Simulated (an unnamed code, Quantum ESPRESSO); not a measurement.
# Evanescent states of InP, zinc blende type, lattice constant set to 5.9 Å, part 3 of 3

Wanted: the complex band structure of InP, zinc blende type, lattice constant set to 5.9 Å, as for a tunnel barrier.

Quantum ESPRESSO 7.5; plane-wave DFT, PBEsol, GBRV ultrasoft pseudopotentials; cross-check by the unnamed code with PAW datasets.

So far. Step 2 (Ground state): The run needed 10 iterations to bring the estimated error under 1e-09 Ry.

## 4. Complex band structure, with epsproj = 0.001

Level of this step: complex band structure by pwcond; plane-wave DFT, PBEsol, GBRV ultrasoft pseudopotentials (Quantum ESPRESSO).

A sensitivity test on the input.

cbs.w.in reads:

```
&inputcond
  outdir = './out'
  prefixl = 'scf'
  band_file = 'cbs.w'
  ikind = 0
  ewind = 4.0
  epsproj = 0.001
  nz1 = 7
  energy0 = 4.48
  denergy = -0.16
/
4
  0.00000000 0.00000000 1.00000000
  0.50000000 0.00000000 1.00000000
  0.50000000 0.50000000 1.00000000
  0.25000000 0.00000000 1.00000000
41
```

Started as:

```bash
$ OMP_NUM_THREADS=1 mpirun -n 2 pwcond.x -in cbs.w.in > cbs.w.out
```

Numbers of over 12 decimals in the logs are rounded to 6 here.

Log:

```text
[banner, memory and clock lines left out]
Program PWCOND v.7.5 starts
[citation notice left out]

[...]
./out/scf.save/

     IMPORTANT: XC functional enforced from input :
     Exchange-correlation= PBESOL
                           (   1   4  10   8   0   0   0)
     Any further DFT definition will be discarded
     Please, verify this is what you really want

     Reading collected, re-writing distributed wavefunctions

===== INPUT FILE containing the left lead =====

     GEOMETRY:

     lattice parameter (alat)  =       7.8838  a.u.
     the volume                =     692.9831 (a.u.)^3
     the cross section         =      62.1544 (a.u.)^2
     l of the unit cell        =       1.4142 (alat)
     number of atoms/cell      =            4
     number of atomic types    =            2

     crystal axes: (cart. coord. in units of alat)
               a(1) = (  1.0000  0.0000  0.0000 )
               a(2) = (  0.0000  1.0000  0.0000 )
               a(3) = (  0.0000  0.0000  1.4142 )

   Cartesian axes

     site n.     atom                  positions (alat units)
          1        In     tau(  1)=(  0.0000  0.0000  1.4142  )
          2        P      tau(  2)=(  0.5000  0.0000  0.3536  )
          3        In     tau(  3)=(  0.5000  0.5000  0.7071  )
          4        P      tau(  4)=(  0.0000  0.5000  1.0607  )

     nr1s                      =           32
     nr2s                      =           32
     nr3s                      =           45
     nr1sx                     =           32
     nr2sx                     =           32
     nr3sx                     =           45
     nr1                       =           36
     nr2                       =           36
     nr3                       =           54
     nr1x                      =           36
     nr2x                      =           36
     nr3x                      =           54

 _______________________________
  Radii of nonlocal spheres:

     type       ibeta     ang. mom.          radius (alat units)
       In         1         0                    0.3068
       In         2         0                    0.3068
       In         3         1                    0.3068
       In         4         1                    0.3068
       In         5         2                    0.3068
       In         6         2                    0.3068
       P          1         0                    0.1909
       P          2         0                    0.1909
       P          3         1                    0.1909
       P          4         1                    0.1909
       P          5         2                    0.1909
       P          6         2                    0.1909
----- General information -----

----- Complex band structure calculation -----

     nrx                       =           32
     nry                       =           32
     nz1                       =            7

     energy0               =         4.5E+00
     denergy               =        -1.6E-01
     nenergy               =         41
     ecut2d                =         4.0E+01
     ewind                 =         4.0E+00
     epsproj               =         1.0E-03

     number of k_|| points=    4
                       cryst. coord.
        k(    1) = (   0.0000000   0.0000000), wk =   0.2500000
        k(    2) = (   0.5000000   0.0000000), wk =   0.2500000
        k(    3) = (   0.5000000   0.5000000), wk =   0.2500000
        k(    4) = (   0.2500000   0.0000000), wk =   0.2500000
----- Information about left lead -----

     nocros                   =           18
     noins                    =           54
     norb                     =           90
     norbf                    =           90
     nrz                      =           45

      iorb      type   ibeta   ang. mom.   m       position (alat)
        1        1       1        0        1   taunew(   1)=(  0.0000  0.0000  0.0000)
        2        1       2        0        1   taunew(   2)=(  0.0000  0.0000  0.0000)
[...]
90        1       6        2        5   taunew(  90)=(  0.0000  0.0000  1.4142)
 ngper, shell number =          193          29
 ngper, n2d =          193          91
---  E-Ef =    4.4800000  k =    0.0000000   0.0000000
---  ie =          1  ik =          1
 Nchannels of the left tip =            2
 Right moving states:
   k1(2pi/a)   k2(2pi/a)   E-Ef (eV)
   0.1995042  -0.0000000   4.4800000
   0.1995042  -0.0000000   4.4800000
 Left moving states:
   k1(2pi/a)   k2(2pi/a)   E-Ef (eV)
  -0.1995042   0.0000000   4.4800000
  -0.1995042   0.0000000   4.4800000

---  E-Ef =    4.3200000  k =    0.0000000   0.0000000
---  ie =          2  ik =          1
 Nchannels of the left tip =            2
 Right moving states:
   k1(2pi/a)   k2(2pi/a)   E-Ef (eV)
   0.1602832   0.0000000   4.3200000
   0.1603459   0.0000000   4.3200000
 Left moving states:
   k1(2pi/a)   k2(2pi/a)   E-Ef (eV)
  -0.1602832   0.0000000   4.3200000
  -0.1603459   0.0000000   4.3200000
[... further energies and points left out ...]
---  E-Ef =   -1.7600000  k =    0.2500000   0.0000000
---  ie =         40  ik =          4
 Nchannels of the left tip =            2
 Right moving states:
   k1(2pi/a)   k2(2pi/a)   E-Ef (eV)
   0.2204589   0.0000000  -1.7600000
   0.4362386   0.0000000  -1.7600000
 Left moving states:
   k1(2pi/a)   k2(2pi/a)   E-Ef (eV)
  -0.2204589   0.0000000  -1.7600000
  -0.4362386   0.0000000  -1.7600000

---  E-Ef =   -1.9200000  k =    0.2500000   0.0000000
---  ie =         41  ik =          4
 Nchannels of the left tip =            1
 Right moving states:
   k1(2pi/a)   k2(2pi/a)   E-Ef (eV)
   0.4068564   0.0000000  -1.9200000
 Left moving states:
   k1(2pi/a)   k2(2pi/a)   E-Ef (eV)
  -0.4068564   0.0000000  -1.9200000

[...]
```

The changed values were drawn from a wide range, not chosen for quality; the comparison shows what they did here together.

Beside the run it was changed from:

| quantity | this run | unchanged run | difference |
| --- | --- | --- | --- |
| peak of the smallest κ at the zone centre (Å⁻¹) | 0.033 | 0.033 | 0 |
| peak of the smallest κ at (1/2, 0) (Å⁻¹) | 0.168 | 0.168 | 0 |

The physical values in this table stay within 0.05 %.

## 5. The same in the unnamed code

As a check, the same structure is run in the unnamed code.

Level of this step: plane-wave DFT, PBEsol, unnamed-code PAW (unnamed code).

input.yaml reads:

```yaml
crystal:
  lattice:
    - [4.171930009, 0.0, 0.0]
    - [0.0, 4.171930009, 0.0]
    - [0.0, 0.0, 5.9]
  atoms:
    - { symbol: In, position: [0.0, 0.0, 0.0] }
    - { symbol: P, position: [0.5, 0.0, 0.25] }
    - { symbol: In, position: [0.5, 0.5, 0.5] }
    - { symbol: P, position: [0.0, 0.5, 0.75] }
kpoints:
  mp_grid: { grid: [6, 6, 6] }
hamiltonian:
  xc: pbesol
scf:
  occupations: { method: fixed }
  convergence: { dr2_threshold: 1.0e-09 }
output:
  transmission:
    leads: [[0, 0]]
    kpoints: [[0, 0], [0.5, 0], [0.5, 0.5], [0.25, 0]]
    e_range: [-1.92, 4.48]
    de: 0.16
```

Started as:

```bash
$ dft run input.yaml --threads 2 --pin off --max-ram 4096MiB --backend cpu --events-out ev --progress --plain --runs-dir out
```

Log:

```text
Engine: dft, aarch64-unknown-linux-gnu
Pseudopotentials: kind: paw
Pseudopotential: In, paw, valence charge 13, recommended cutoff 420 eV (normal), In.paw
Pseudopotential: P, paw, valence charge 5, recommended cutoff 420 eV (normal), P.paw
Functional definition: PBEsol
  exchange = pbesol_x
  correlation = pbesol_c
Crystal: 4 atoms, lattice volume = 102.689 Å³
Basis set: ecut = 420 eV, 1963 PW (Γ)
Bands: 22, of which v1, the nominal top of the filled ones, is band 18 counted from 1 (17 counted from 0)
Symmetry: 16 space group operations
Space group: F-43m (ITA 216), of the structure as read, at distance tolerance 4.7e-5 Å
k-points: 40 of 216 (time reversal used)
Non-local potential: In, projectors of the file, l = 0: 2, l = 1: 2, l = 2: 2, l = 3: 2
Non-local potential: P, projectors of the file, l = 0: 2, l = 1: 2, l = 2: 2
PAW form: soft (Blöchl's): semilocal exchange-correlation on the pseudo side does not see the compensation charge
PAW frozen core: In, regenerated for the run's functional, and the local potential with it (the file was generated under x = pbe(κ = 0.804, μ = 0.219515), c = pbe(β = 0.066725))
PAW frozen core: P, regenerated for the run's functional, and the local potential with it (the file was generated under x = pbe(κ = 0.804, μ = 0.219515), c = pbe(β = 0.066725))
PAW one-centre angular grid: In, 590 points (default); XC on 64 Gauss nodes
PAW one-centre angular grid: P, 110 points (default); XC on 64 Gauss nodes
Initial density: superposition of atomic densities (neutral atoms: chi_scale 0, normalization atom), corrected by the library's trained network
Initial wavefunctions: pseudopotential atomic-orbital guess
Functional: x = pbesol(κ = 0.804, μ = 0.123457), c = pbesol(β = 0.046)
SCF iter   1: F=—  HF=-12531.741908 eV  |F-HF|=—  |Δ(HF+E_count)|=         —  Δρ=5.53e-3  dr2=5.38e-2  ethr=1.77e-3  ⟨swp⟩=5.2  Hψ=3958  notcnv=0  defer=71
preconditioner: auto → Resta (q_TF=auto, 2.291 Å⁻¹)  ε∞=3.8  [insulator: Δε(μ)=0.465 eV  Ē_g=13.123 eV  n_scr=20 (ndim 8)  ℏωp=22.0 eV  f_vac=0.023  ε∞_Penn≈3.8]
SCF iter   2: F=—  HF=-12531.724579 eV  |F-HF|=—  |Δ(HF+E_count)|=   1.73e-2  Δρ=2.32e-3  dr2=8.90e-3  ethr=1.50e-4  ⟨swp⟩=2.1  Hψ=1456  notcnv=0  defer=80
SCF iter   3: F=—  HF=-12531.722534 eV  |F-HF|=—  |Δ(HF+E_count)|=   2.04e-3  Δρ=5.81e-4  dr2=4.90e-4  ethr=2.47e-5  ⟨swp⟩=3.8  Hψ=1816  notcnv=0  defer=80
SCF iter   4: F=—  HF=-12531.722673 eV  |F-HF|=—  |Δ(HF+E_count)|=   1.39e-4  Δρ=2.19e-4  dr2=9.54e-5  ethr=1.36e-6  ⟨swp⟩=3.0  Hψ=1656  notcnv=0  defer=80
SCF iter   5: F=—  HF=-12531.722734 eV  |F-HF|=—  |Δ(HF+E_count)|=   6.09e-5  Δρ=5.09e-5  dr2=3.49e-6  ethr=2.65e-7  ⟨swp⟩=2.3  Hψ=1332  notcnv=0  defer=75
SCF iter   6: F=—  HF=-12531.722736 eV  |F-HF|=—  |Δ(HF+E_count)|=   2.06e-6  Δρ=7.65e-6  dr2=6.83e-8  ethr=9.70e-9  ⟨swp⟩=2.4  Hψ=1618  notcnv=0  defer=72
SCF iter   7: F=—  HF=-12531.722736 eV  |F-HF|=—  |Δ(HF+E_count)|=   1.20e-7  Δρ=1.94e-6  dr2=3.41e-9  ethr=1.90e-10  ⟨swp⟩=2.9  Hψ=1387  notcnv=0  defer=72
SCF iter   8: F=-12531.722736 eV  HF=-12531.722736 eV  |F-HF|=5.82e-11  |Δ(HF+E_count)|=   1.20e-9  Δρ=2.93e-7  dr2=1.01e-10  ethr=2.78e-12  ⟨swp⟩=7.5  Hψ=4132  notcnv=0
SCF 1 converged in 8 iterations: F = -12531.722736 eV  dr2 = 1.01e-10
  greatest PAW one-centre occupation: 0.981 electrons in one spin orbital (limit 2), on the In atom at site 2 (counted from 0), in its partial waves of l = 2
transmission: 8 of 32 steps passed
transmission: 16 of 32 steps passed
transmission: 24 of 32 steps passed
transmission: 32 of 32 steps passed
SCF converged after 8 iterations
Free energy (F): -12531.722736 eV
Harris-Foulkes:  -12531.722736 eV  (|F-HF|=5.82e-11)
Internal energy: -12531.722736 eV  (E = F + TS)
E sigma→0 (E₀):  -12531.722736 eV
Fermi energy:    6.645396 eV
--- Per-component energies (eV) ---
  E_band       = -115.087257
  E_kinetic    = 626.037693
  E_local      = -2822.090009  (includes V_loc(G=0)·N_el)
  E_nonlocal   = 805.445777
  E_hartree    = 1109.389920
  E_xc         = -547.737893
  E_vxc        = -319.698276  (∫ρ·V_xc dr)
  E_paw        = -9278.053883  (= ΣΔE_a)
  E_vpaw       = -623.562614  (= ΣTr[D̂ρ^β])
  E_aug_tail   = 0.000057  (compensation charges beyond the density's cutoff)
  E_ewald      = -2425.278395
  E_core_change = 0.563997  (= ΣΔE_core)
  E_smearing   = -0.000000  (= −TS)
  E_closure    = -0.000000  (closes the sum)
  Σ components = -12531.722736   (vs F -12531.722736, Δ=0.00e0)
--- Band table (eV; the first three rows and the last of 40) ---
  k-point 0: bands = [... 14 lower, 4.3607, 6.6441, 6.6454, 6.6454, 7.1540, 8.3108, 8.8123, 10.6556]
  k-point 1: bands = [... 14 lower, 4.4669, 5.6465, 6.3951, 6.3951, 8.1345, 8.3709, 8.9849, 10.3222]
  k-point 2: bands = [... 14 lower, 4.7760, 4.7760, 5.8427, 5.8427, 8.6008, 9.1587, 9.3850, 9.6694]
  k-point 39: bands = [... 14 lower, 3.7277, 3.7277, 3.7688, 3.7688, 10.8365, 10.8365, 10.9038, 10.9038]
--- Transmission ---
  basis      : 145 plane waves across, 8 finite elements along
  points     : 4, as listed
  energies   : 41 from -1.920000 to 4.480000 eV about the Fermi level, 0.160000 eV apart; the leads are filled to 0.254323 eV, and channels, transmission and decay are at 0.320000 eV
  crystal 0  : P2In2, at the sites [0, 0], period 5.9000 Å: whole cells are its period
    offset         : up to 0.0000 Å between an atom of the period and one for which it stands
    channels       : 0.000000e0 a spin
    conductance    : none, the energies end too early or step too widely for 300 K: set another output.transmission.e_range or a lower de, or, where they end at an eighth of basis.ecutwfc, a higher one
    slowest decay  : 0.0355 /Å at (0.0000, 0.0000)
```

It took 21 s on 2 threads; peak memory 0.51 GiB.

Read from the output:

- free energy: -12531.7227 eV
- gap by band count: 0.5086 eV
- symmetry operations: 16
- slowest decay at the grid energy nearest mid-gap: 0.0355 Å⁻¹
- peak of the smallest κ at the zone centre: 0.03554 Å⁻¹
- peak of the smallest κ at (1/2, 0): 0.1680 Å⁻¹
- peak of the smallest κ at (1/4, 0): 0.1706 Å⁻¹
- valence top, on the run's zero: 6.645 eV

K across = (0, 0) in the cell's reciprocal vectors; values within 0.0025 1/Å of each other count once, columns are sorted by size at each energy, a dash where no further value was kept. Table of Im kz of the slowest decaying states by energy, zero at the highest filled level of the SCF mesh:

| energy (eV) | decay 1 (Å⁻¹) | decay 2 (Å⁻¹) | decay 3 (Å⁻¹) |
| --- | --- | --- | --- |
| -1.92 | 0.975 | 1.47 | - |
| -1.60 | 0.929 | 1.45 | - |
| -1.12 | 0.857 | 1.42 | - |
| -0.80 | 0.807 | 1.40 | - |
| -0.48 | 0.754 | 1.37 | - |
| 0.00 | 0.00393 | 0.670 | - |
| 0.32 | 0.0355 | 0.180 | 0.609 |
| 0.64 | 0.238 | 0.541 | 1.29 |
| 1.12 | 0.285 | 0.417 | 1.26 |
| 1.44 | 0.301 | 0.303 | 1.23 |
| 1.92 | 0.192 | 0.307 | 1.19 |
| 2.24 | 0.302 | 1.17 | - |
| 2.56 | 0.290 | 1.14 | - |
| 3.04 | 0.0576 | 0.255 | 1.10 |
| 3.36 | 0.154 | 0.218 | 1.07 |
| 3.68 | 0.162 | 0.195 | 1.05 |
| 4.16 | 0.107 | 0.225 | 1.00 |
| 4.48 | 0.177 | 0.233 | 0.976 |

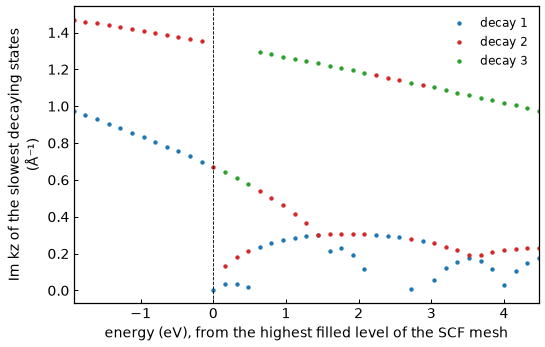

Im kz of the slowest decaying states against energy.

K across = (0, 0) in the cell's reciprocal vectors. The Re kz of states that move upwards by energy, zero at the highest filled level of the SCF mesh:

| energy (eV) | channel 1 (Å⁻¹) | channel 2 (Å⁻¹) | channel 3 (Å⁻¹) |
| --- | --- | --- | --- |
| -1.92 | -0.314 | 0.332 | 0.332 |
| -1.44 | -0.243 | 0.516 | 0.516 |
| -0.96 | -0.401 | -0.401 | -0.172 |
| -0.48 | -0.257 | -0.257 | -0.0993 |
| 0.00 | - | - | - |
| 0.48 | - | - | - |
| 0.96 | 0.0957 | - | - |
| 1.60 | 0.195 | - | - |
| 2.08 | 0.273 | 0.415 | - |
| 2.56 | -0.477 | 0.281 | 0.366 |
| 3.04 | -0.351 | - | - |
| 3.52 | -0.223 | - | - |
| 4.00 | -0.0295 | - | - |
| 4.48 | 0.210 | 0.210 | - |

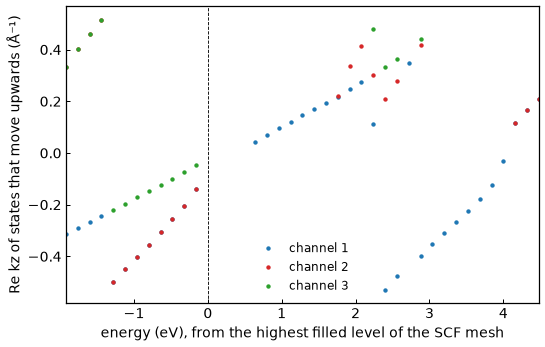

Re kz of states that move upwards against energy.

K across = (1/2, 0) in the cell's reciprocal vectors; values within 0.0025 1/Å of each other count once, columns are sorted by size at each energy, a dash where no further value was kept. Table of Im kz of the slowest decaying states by energy, zero at the highest filled level of the SCF mesh:

| energy (eV) | decay 1 (Å⁻¹) | decay 2 (Å⁻¹) | decay 3 (Å⁻¹) |
| --- | --- | --- | --- |
| -1.92 | 0.795 | 1.20 | - |
| -1.60 | 0.698 | 1.16 | - |
| -1.12 | 0.401 | 1.09 | - |
| -0.80 | 0.0848 | 0.424 | 1.05 |
| -0.48 | 0.136 | 0.567 | 1.01 |
| 0.00 | 0.165 | 0.636 | 0.940 |
| 0.32 | 0.167 | 0.652 | 0.895 |
| 0.64 | 0.156 | 0.657 | 0.849 |
| 1.12 | 0.103 | 0.650 | 0.777 |
| 1.44 | 0.638 | 0.727 | - |
| 1.92 | 0.610 | 0.648 | - |
| 2.24 | 0.587 | 0.589 | - |
| 2.56 | 0.525 | 0.558 | - |
| 3.04 | 0.138 | 0.398 | 0.507 |
| 3.36 | 0.269 | 0.464 | 1.48 |
| 3.68 | 0.248 | 0.414 | 1.45 |
| 4.16 | 0.177 | 0.314 | 1.41 |
| 4.48 | 0.0330 | 0.212 | 1.37 |

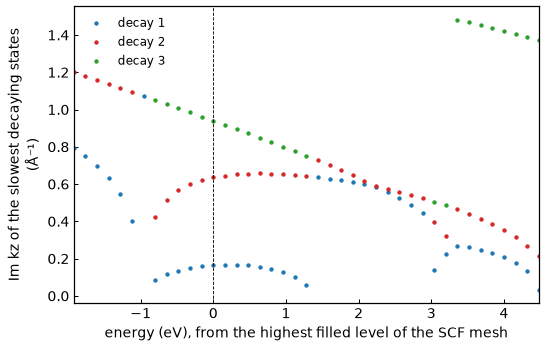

Im kz of the slowest decaying states against energy.

K across = (1/2, 1/2) in the cell's reciprocal vectors; values within 0.0025 1/Å of each other count once, columns are sorted by size at each energy, a dash where no further value was kept. Im kz of the slowest decaying states against energy, zero at the highest filled level of the SCF mesh:

| energy (eV) | decay 1 (Å⁻¹) | decay 2 (Å⁻¹) | decay 3 (Å⁻¹) |
| --- | --- | --- | --- |
| -1.92 | 0.209 | 0.214 | - |
| -1.44 | 0.273 | 0.285 | - |
| -0.96 | 0.295 | 0.315 | - |
| -0.48 | 0.297 | 0.324 | - |
| 0.00 | 0.282 | 0.319 | - |
| 0.48 | 0.253 | 0.300 | - |
| 0.96 | 0.205 | 0.268 | - |
| 1.60 | 0.0662 | 0.196 | 1.47 |
| 2.08 | 0.0797 | 1.44 | - |
| 2.56 | 1.41 | - | - |
| 3.04 | 1.38 | - | - |
| 3.52 | 1.35 | 1.49 | - |
| 4.00 | 1.31 | 1.45 | - |
| 4.48 | 0.0569 | 0.0723 | 1.28 |

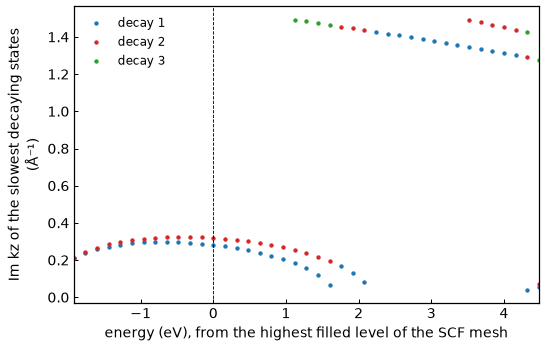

Im kz of the slowest decaying states against energy.

K across = (1/4, 0) in the cell's reciprocal vectors; values within 0.0025 1/Å of each other count once, columns are sorted by size at each energy, a dash where no further value was kept. Table of Im kz of the slowest decaying states by energy, zero at the highest filled level of the SCF mesh:

| energy (eV) | decay 1 (Å⁻¹) | decay 2 (Å⁻¹) | decay 3 (Å⁻¹) |
| --- | --- | --- | --- |
| -1.440 | 0.118 | 0.976 | 1.27 |
| -0.960 | 0.901 | 1.23 | 1.29 |
| -0.480 | 0.0611 | 0.824 | 1.18 |
| 0.000 | 0.149 | 0.207 | 0.746 |
| 0.480 | 0.171 | 0.335 | 0.662 |
| 0.960 | 0.159 | 0.402 | 0.569 |
| 1.440 | 0.102 | 0.442 | 0.460 |
| 1.920 | 0.306 | 0.465 | 0.880 |
| 2.560 | 0.0489 | 0.119 | 0.472 |
| 3.040 | 0.143 | 0.174 | 0.458 |
| 3.520 | 0.127 | 0.178 | 0.415 |
| 4.000 | 0.0429 | 0.109 | 0.310 |

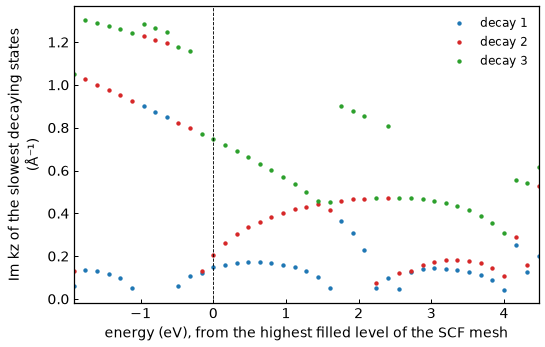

Im kz of the slowest decaying states against energy.

## 6. The arithmetic

T falls as exp(−2κd). With κ = 0.033 1/Å, 10 Å of barrier pass exp(−2 × 0.033 × 10) = 0.52 of that channel, interfaces aside.

## 7. What came out

```json
{"gap on the SCF mesh": "0.48 eV", "smallest κ at mid-gap among the four k points, at the zone centre": "0.033 Å⁻¹", "peak of the smallest κ in the stop band at the zone centre": "0.033 Å⁻¹", "peak of the smallest κ in the stop band at (1/2, 0)": "0.168 Å⁻¹", "peak of the smallest κ in the stop band at (1/4, 0)": "0.170 Å⁻¹", "peak at the zone centre by the unnamed code": "0.036 Å⁻¹"}
```

**Reading.** With a gap of 0.48 eV on the mesh, the smallest κ at mid-gap among the four k points, at the zone centre is 0.033 Å⁻¹ (PBEsol, GBRV ultrasoft). For a barrier with the Fermi level at mid-gap the slowest state found, at the zone centre, loses a factor of ten in probability every 35 Å or so. Stop bands away from the zone centre are mostly wider than the gap, so their peaks can lie above the conduction bottom. At the zone centre pwcond's peak is 0.033 and the unnamed code's 0.036 1/Å, 7 % apart. The gap holds only 3 points of the energy grid, so peaks are resolved roughly. The cell is the a/√2 one, turned by 45°, with two primitive cells, so X along [001] folds onto kz = 0. A semilocal gap is too small, often by a third to a half and by more in narrow-gap crystals, so real barriers decay faster. Spin-orbit coupling is left out; depending on the atoms that carry the levels of interest, it can split and shift them by tens to hundreds of meV.

[Logs are printed without paths, hosts, clocks, repeated set-up lines and the standing remarks that a program may print on its own settings, such as how far it seeks lower states.]

[Hosts, paths, dates, database ids (printed as entryN), source tags and the programs' standing remarks are cut or masked in the printed files.]

[Maps of the electrostatic potential energy from the unnamed code leave out the sawtooth potential of an applied field or a dipole correction, so their vacuum need not be flat; planar profiles and work functions include it.]
